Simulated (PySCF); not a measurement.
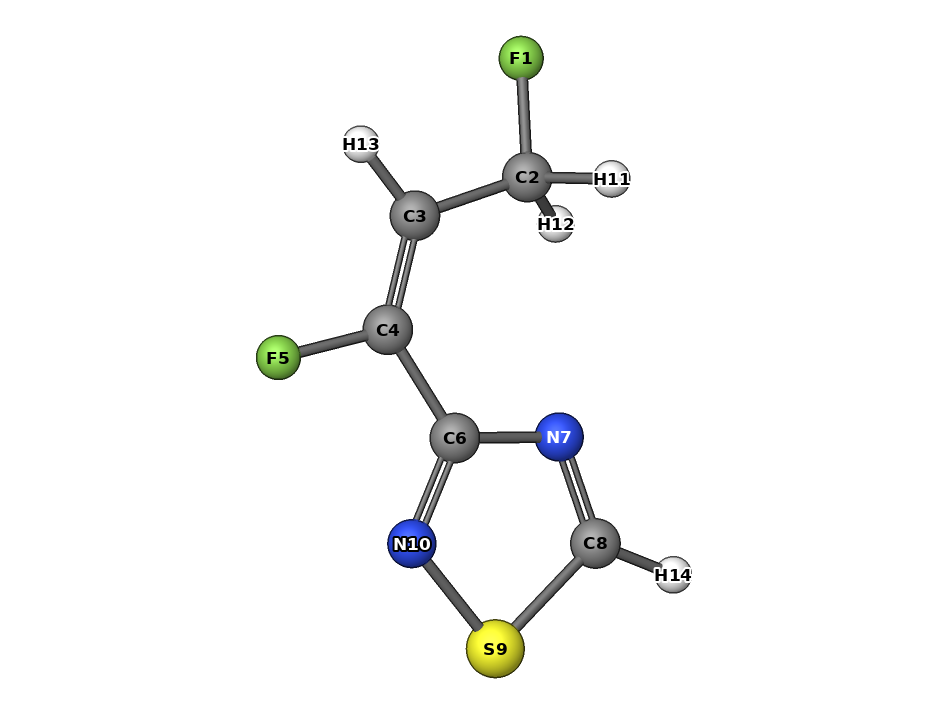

The questions are on isotropic NMR shieldings of the H atoms. Geometry: a frame of a GFN2-xTB molecular-dynamics simulation, not a minimum. Properties computed with GIAO PBE0/pcSseg-1 NMR shielding, non-relativistic, gas phase (PySCF 2.14.0).

> Which H atom is the most shielded (lowest chemical shift)?

H13 (25.39 ppm).

> Which H atom is the least shielded (highest chemical shift)?

H14 (21.96 ppm).

> How wide is the range of H shifts?

3.43 ppm.

List the isotropic NMR shieldings of the H atoms.

```json
{"atom": "H11", "σ (ppm)": "24.97"}
{"atom": "H12", "σ (ppm)": "25.18"}
{"atom": "H13", "σ (ppm)": "25.39"}
{"atom": "H14", "σ (ppm)": "21.96"}
```

Timing: the PBE0/pcSseg-1 NMR shielding run behind this (14 atoms in its input) needed 74 s (wall time) on one thread (processor not recorded).
